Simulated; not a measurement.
# BN: crystal structure

BN, cubic, space group F4̄3m (No. 216); a = 3.605 Å. This is the relaxed structure, by PBEsol.

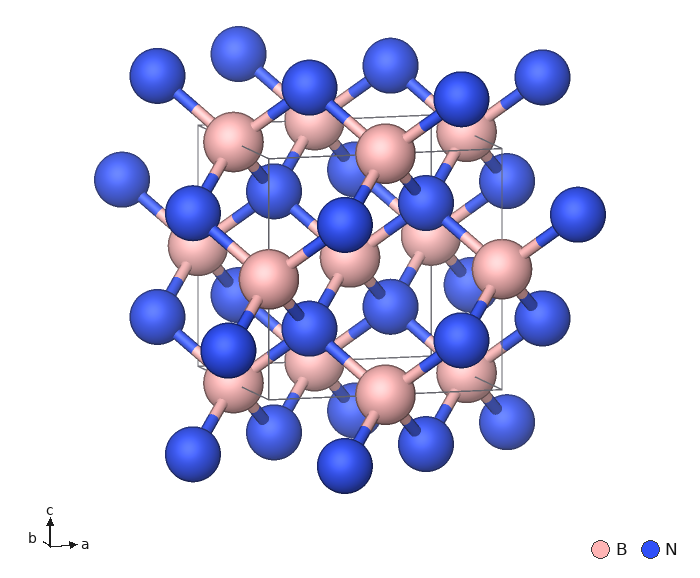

Thin lines mark the conventional cell. Atoms beyond the cell are drawn where they complete the neighbours of those inside.

Around each B lie four N, at the corners of a regular tetrahedron, 1.56 Å away. The BN₄ tetrahedra share corners with one another. Each N is bound to four B. The bonds link all atoms into one three-dimensional net.

With 4 formula units in a cell of 46.9 Å³ the density is 3.52 g/cm³.

Run time: 18 s on 4 threads of Intel Xeon Platinum 8375C at 2.90GHz (Ice Lake), shared host (cell relaxation, PBEsol, BN, 2 atoms, k-mesh 12×12×12, cutoff 420 eV).
